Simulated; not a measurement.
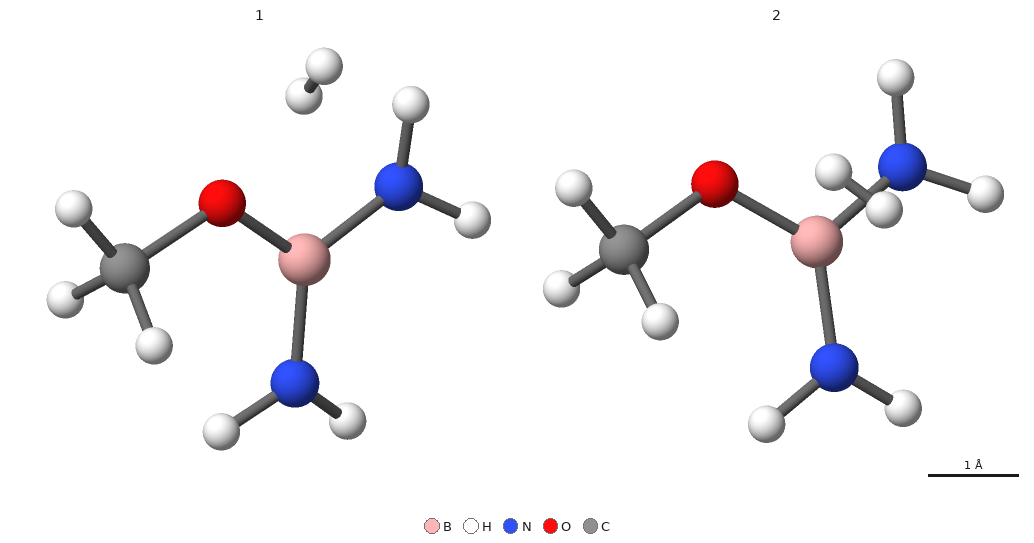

Two geometries of CH9BN2O, drawn at one scale. One is the start of a relaxation, the other its converged end. Style: ball-and-stick. Shown at a tilt.

Computed with an electronic-structure code, RKS r2SCAN-D4/6-31G*. Settings: no spin polarisation; force threshold 0.03 eV/Å; at most 50 steps.

Question: Which geometry has the lower energy?

Answer: Structure 1 is the relaxed one. The run was meant to prepare an end point of a later path (reaction) calculation, from a guessed geometry; whether the relaxed structure still is that end point isn't judged here. The largest move after the best rigid fit is that of an H atom, 1.98 Å. By element the largest moves are H 1.98 Å, N 0.65 Å, O 0.41 Å, C 0.30 Å, B 0.24 Å. Some distances before and after: H–H 0.708 → 0.744 Å, B–O 1.399 → 1.390 Å, C–H 1.100 → 1.095 Å. Among other motions, groups turn about C–O by about 20°. Over 25 accepted moves (26 points after the start) the energy falls by 0.233 eV. Largest force component: 1.4 eV/Å at the start, 0.022 eV/Å at the end. The line search rejected the trial step at point 9 of the run, counted from 0. Cost: 92 s on 2 threads of Arm Neoverse V1, with other jobs on the host, peak memory 0.17 GiB.

Limits of the set-up: the start holds two separate molecules, 2.2 Å apart at their closest, whose relative position is a soft coordinate.
